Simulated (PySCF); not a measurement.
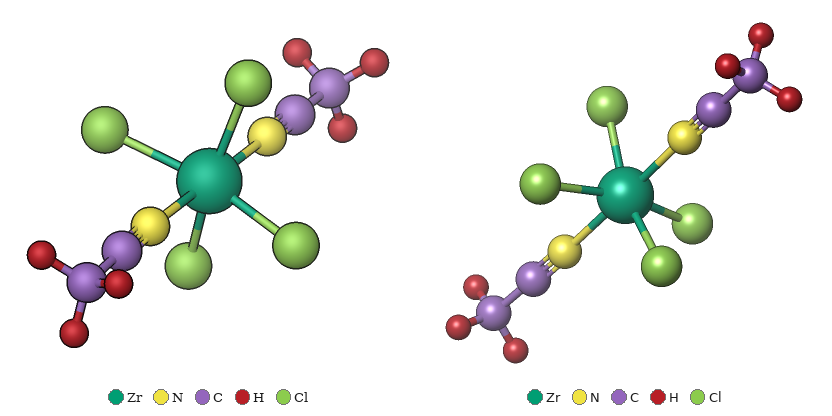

Both panels show the same species.

Charge 0, singlet. The geometry was computed by an optimisation with PBE0-D3(BJ)/def2-SVP. No frequency run is at hand to confirm it as a minimum.

What does the picture show?

It has 17 atoms: 4 carbon, 6 hydrogen, 4 chlorine, 2 nitrogen and 1 zirconium (C₄H₆Cl₄N₂Zr). SMILES: `CC#[N]->[Zr]([Cl])([Cl])([Cl])([Cl])<-[N]#CC`. Coordination: 1 Zr octahedral; 2 N linear; 2 C linear; 2 C tetrahedral.

Run time: the PBE0-D3(BJ)/def2-SVP geometry optimisation behind this (17 atoms in its input) took 23 min on one thread of Arm Neoverse V2, with a peak memory of 1.4 GiB. The host was shared with other jobs.
